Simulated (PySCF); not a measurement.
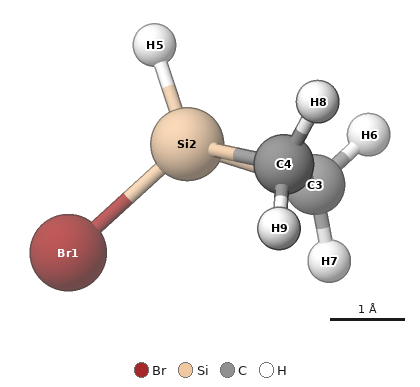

Figure 1. The input geometry of the first run (ball-and-stick view, seen at a tilt; atoms are numbered from 1 in the order of the input).

## What a change does: excited-state calculation on C₂H₅BrSi

System: C₂H₅BrSi, SMILES Br[SiH]1CC1.
Method of the first run: TDDFT PBE0/6-31G*, vertical, gas phase, core orbitals frozen in the response (PySCF 2.14.0).

The geometry comes from this level: PBE0-D3(BJ)/def2-SVP. Text and figures count atoms from 1; the logs count them from 0 in places.

### Input, the first run
```
{"job": {"kind": "uv", "xc": "PBE0", "basis": "6-31G*"}, "charge": 0, "multiplicity": 1}
Br     2.284679     1.363609    -1.080703
Si     0.815362     0.563618     0.368631
C     -0.089358    -0.992560    -0.038950
C     -0.930770     0.306362    -0.171403
H      1.162681     0.932411     1.759167
H     -0.368764    -1.683835     0.764424
H      0.145662    -1.512024    -0.974571
H     -1.745368     0.445130     0.548838
H     -1.219646     0.593526    -1.188601
```

The first line tells a small driver script what to run in PySCF; the rest is the geometry in Å.

Command:
```bash
OMP_NUM_THREADS=1 python <driver script> task.json out
```

Hardware: 1 CPU thread, shared host.

### Output (the first run)
```
coarse grid: 36464 points
cycle   1  E = -2941.9865202795  dE = -6.789e-01  |g| = 3.901e-01  |ddm| = 2.740e+00
cycle   2  E = -2941.9491004189  dE =  3.742e-02  |g| = 5.214e-01  |ddm| = 1.020e+00
cycle   3  E = -2942.0296969562  dE = -8.060e-02  |g| = 4.053e-02  |ddm| = 6.430e-01
cycle   4  E = -2942.0302034828  dE = -5.065e-04  |g| = 1.735e-02  |ddm| = 9.313e-02
cycle   5  E = -2942.0302856511  dE = -8.217e-05  |g| = 4.266e-03  |ddm| = 2.916e-02
cycle   6  E = -2942.0302883646  dE = -2.714e-06  |g| = 6.379e-04  |ddm| = 4.514e-03
final grid: 74280 points
cycle   7  E = -2942.0302229080  dE = -3.647e-08  |g| = 6.261e-04  |ddm| = 1.755e-03
cycle   8  E = -2942.0302228833  dE =  2.471e-08  |g| = 6.826e-04  |ddm| = 1.576e-03
cycle   9  E = -2942.0302230187  dE = -1.354e-07  |g| = 8.895e-05  |ddm| = 8.512e-04
cycle  10  E = -2942.0302230207  dE = -1.985e-09  |g| = 8.430e-06  |ddm| = 1.139e-04
cycle  11  E = -2942.0302230208  dE = -6.503e-11  |g| = 3.289e-06  |ddm| = 1.524e-05
converged SCF energy = -2942.0302230208

Static polarisability (au): isotropic 57.960, principal 44.945 52.072 76.862

Singlet excitations
state   eV       nm        f      main configurations
  1   5.5200    224.6   0.00002   H->L 0.99
  2   6.6720    185.8   0.02920   H-1->L 0.57, H->L+1 0.42
  3   6.9982    177.2   0.18931   H->L+1 0.50, H-1->L 0.40
  4   7.2917    170.0   0.00410   H->L+2 0.86, H-2->L 0.12
  5   7.5201    164.9   0.00343   H-2->L 0.64, H->L+3 0.27
  6   7.5692    163.8   0.00445   H-1->L+1 0.46, H->L+3 0.31, H-2->L 0.16
  7   7.6953    161.1   0.01558   H-1->L+1 0.50, H->L+3 0.41
  8   7.7745    159.5   0.06190   H-3->L 0.90
  9   8.4155    147.3   0.00016   H-3->L+1 0.99
 10   8.5472    145.1   0.01790   H-2->L+1 0.87

Triplet excitations (Tamm-Dancoff, eV): 4.9322 5.2756 6.3128 6.5695
```

The input of the second run differs as follows (lines with − go, lines with + come):
```diff
-"basis": "6-31G*"
+"basis": "def2-SVP"
```

What does this change do to the results?

The total energy of the second run is 82.3 kcal/mol higher, which measures the change of settings and not a stability. The HOMO goes from −6.89 to −6.96 eV. The LUMO goes from 0.02 to 0.15 eV. The dipole moment goes from 1.75 to 1.34 D. The lowest excitation goes from 5.52 to 5.69 eV. The strongest computed line goes from 7.00 to 7.08 eV (the strongest in each run, whichever transition that is). The number of SCF iterations is the same. The basis functions go from 88 to 103.

### Output (the second run)
```
coarse grid: 36464 points
cycle   1  E = -2941.8607217705  dE = -7.250e-01  |g| = 3.633e-01  |ddm| = 3.026e+00
cycle   2  E = -2941.8263937587  dE =  3.433e-02  |g| = 4.923e-01  |ddm| = 9.766e-01
cycle   3  E = -2941.8986440349  dE = -7.225e-02  |g| = 3.643e-02  |ddm| = 6.090e-01
cycle   4  E = -2941.8990207849  dE = -3.768e-04  |g| = 1.601e-02  |ddm| = 8.049e-02
cycle   5  E = -2941.8990899456  dE = -6.916e-05  |g| = 4.211e-03  |ddm| = 2.702e-02
cycle   6  E = -2941.8990932382  dE = -3.293e-06  |g| = 5.227e-04  |ddm| = 4.808e-03
final grid: 74280 points
cycle   7  E = -2941.8990359596  dE = -4.059e-08  |g| = 4.816e-04  |ddm| = 1.660e-03
cycle   8  E = -2941.8990359512  dE =  8.306e-09  |g| = 5.007e-04  |ddm| = 1.139e-03
cycle   9  E = -2941.8990360216  dE = -7.033e-08  |g| = 7.491e-05  |ddm| = 6.143e-04
cycle  10  E = -2941.8990360230  dE = -1.390e-09  |g| = 7.081e-06  |ddm| = 9.702e-05
cycle  11  E = -2941.8990360230  dE = -3.047e-11  |g| = 2.915e-06  |ddm| = 1.255e-05
converged SCF energy = -2941.8990360230

Static polarisability (au): isotropic 59.171, principal 46.707 53.961 76.846

Singlet excitations
state   eV       nm        f      main configurations
  1   5.6903    217.9   0.00000   H->L 0.99
  2   6.7745    183.0   0.07052   H->L+1 0.56, H-1->L 0.41
  3   7.0797    175.1   0.15388   H-1->L 0.56, H->L+1 0.35
  4   7.1245    174.0   0.00051   H->L+2 0.96
  5   7.3333    169.1   0.01068   H->L+3 0.96
  6   7.6262    162.6   0.00010   H-1->L+1 0.54, H-2->L 0.42
  7   7.6931    161.2   0.01539   H-2->L 0.54, H-1->L+1 0.43
  8   7.9514    155.9   0.05076   H-3->L 0.89
  9   8.4609    146.5   0.00167   H-3->L+1 0.98
 10   8.5039    145.8   0.00147   H-2->L+1 0.62, H-1->L+2 0.32

Triplet excitations (Tamm-Dancoff, eV): 5.0906 5.3368 6.4268 6.4592
```

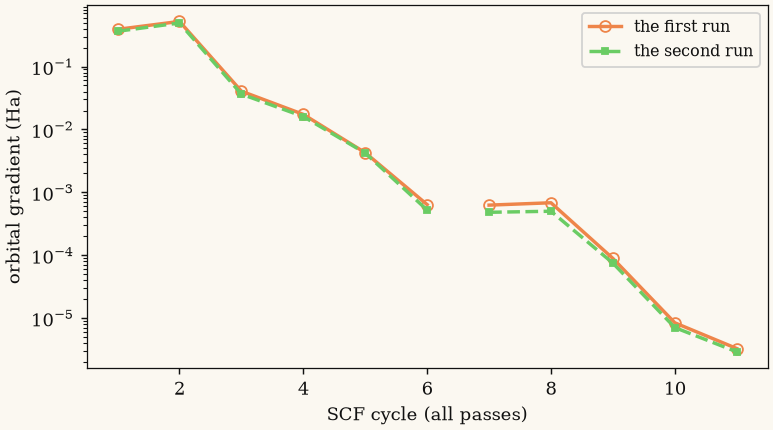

Figure 2. Convergence of the two runs: orbital gradient against the SCF cycle. A break in a curve parts two SCF passes (coarse and final grid). The first run takes 11 cycles in all, and the second run takes 11.

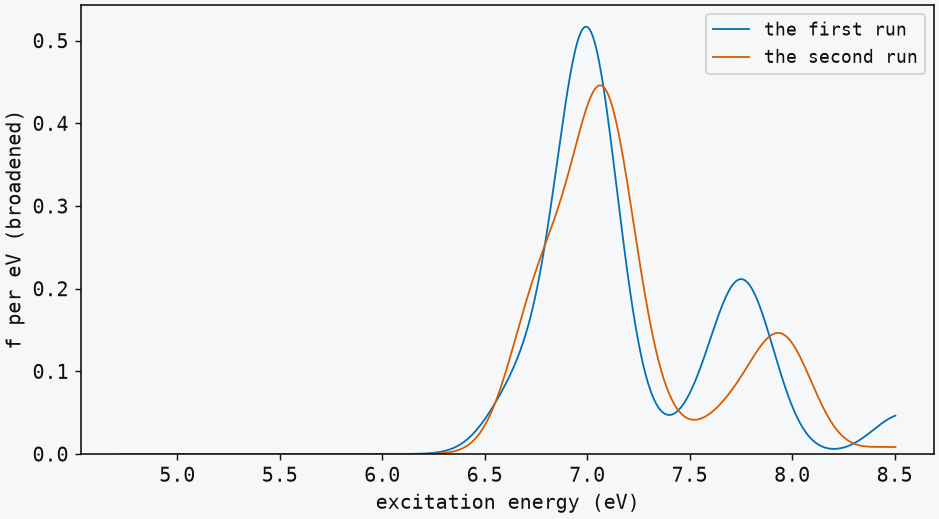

Figure 3. Absorption of the two runs from their computed states, each broadened by a Gaussian of 0.35 eV full width; the range ends where the shorter list of states ends.

### The two runs side by side

| quantity | the first run | the second run |
| --- | --- | --- |
| outcome | converged | converged |
| total energy (hartree) | −2942.030223 | −2941.899036 |
| HOMO (eV) | −6.89 | −6.96 |
| LUMO (eV) | 0.02 | 0.15 |
| dipole moment (D) | 1.75 | 1.34 |
| lowest excitation (eV) | 5.52 | 5.69 |
| SCF iterations | 11 | 11 |
| strongest computed line (eV) | 7.00 | 7.08 |
| basis functions | 88 | 103 |
| wall time (shared host) | 14 s | 16 s |

For both runs: Spin–orbit coupling is left out, which matters for the heavy atoms.

Hardware for the timed runs behind this: one thread of Arm Neoverse N1. The machines were shared with other jobs.
